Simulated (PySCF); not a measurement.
**What a change does: single-point calculation on C2HAl**

System: C2HAl.
Method of run 1: RKS PBE-D4/def2-TZVPP, density fitting (PySCF 2.14.0).

The geometry comes from this level: PBE0-D4/def2-TZVP. Text and figures count atoms from 1; the logs count them from 0 in places.

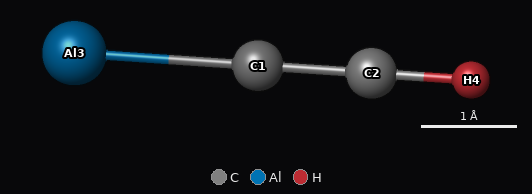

**Figure 1.** The structure (ball-and-stick view, seen at a tilt; atoms are numbered from 1 in the order of the input). Sticks mark near contacts. Bond lengths as drawn: Al–C 1.97 Å, C–C 1.22 Å and C–H 1.07 Å.

### The input, run 1
```python
import json, numpy as np
from pyscf import gto, scf, dft, mp, cc
EV, BOHR = 27.211386245988, 0.529177210903
mol = gto.M(atom="""
C 0.175353 -0.176851 0.688819
C -0.268465 -0.502353 1.772831
Al 0.892543 0.349222 -1.065411
H -0.658163 -0.788200 2.724519
""", basis="def2-tzvpp", charge=0, spin=0, max_memory=4335, verbose=0)
def mean_field(mol, dm=None):
    mf = dft.RKS(mol, xc="pbe").density_fit()
    mf.conv_tol = 1e-9; mf.grids.level = 4
    mf.kernel(dm0=dm)
    if not mf.converged: mf = mf.newton().run(mf.mo_coeff, mf.mo_occ)
    assert mf.converged
    return mf
def d4(mol):
    from pyscf.dispersion.dftd4 import DFTD4Dispersion
    real = gto.M(atom=[(mol.atom_pure_symbol(i), mol.atom_coord(i)) for i in range(4)], unit='B', charge=mol.charge, spin=None, basis='def2-svp', verbose=0)
    r = DFTD4Dispersion(real, xc="pbe", atm=True).get_dispersion(grad=True); return r["energy"], r["gradient"]
def energy_and_gradient(mol, dm=None):
    mf = mean_field(mol, dm); e, g = d4(mol)
    return mf, (mf.e_tot + e) * EV, (mf.nuc_grad_method().kernel()[:4] + g) * EV / BOHR
out = {}
mf = mean_field(mol); e = d4(mol)[0]
out.update(energy=(mf.e_tot + e) * EV, converged=True, dispersion=e * EV)
out['s2'] = mf.spin_square()[0]; out['nelec'] = mol.nelec
print(f"Total energy {out['energy']:.6f} eV, <S^2> {out['s2']:.4f}")
json.dump(out, open("out.json", "w"), default=float)
```

Launched with:
```bash
OMP_NUM_THREADS=2 python run.py
```

Hardware: 2 threads of Arm Neoverse V1, 23 GiB of memory available, shared host.

### Output (run 1)
```
Total energy -8679.132522 eV, <S^2> 0.0000
```

For run 2 the input was changed thus:
```diff
-    mf = dft.RKS(mol, xc="pbe").density_fit()
+    mf = dft.RKS(mol, xc="b3lypg").density_fit()
-    r = DFTD4Dispersion(real, xc="pbe", atm=True).get_dispersion(grad=True); return r["energy"], r["gradient"]
+    r = DFTD4Dispersion(real, xc="b3lyp", atm=True).get_dispersion(grad=True); return r["energy"], r["gradient"]
```

Predict how the results change.

The total energies belong to different models, so their difference says nothing on which is more stable or more accurate. The functional changes from PBE to b3lypg.

### Output (run 2)
```
Total energy -8686.424922 eV, <S^2> 0.0000
```

### The two runs side by side

| quantity | run 1 | run 2 |
| --- | --- | --- |
| outcome | converged | converged |
| total energy (hartree) | −318.952237 | −319.220228 |
| basis functions | 118 | 118 |
| wall time (shared host) | 5 s | 4.9 s |
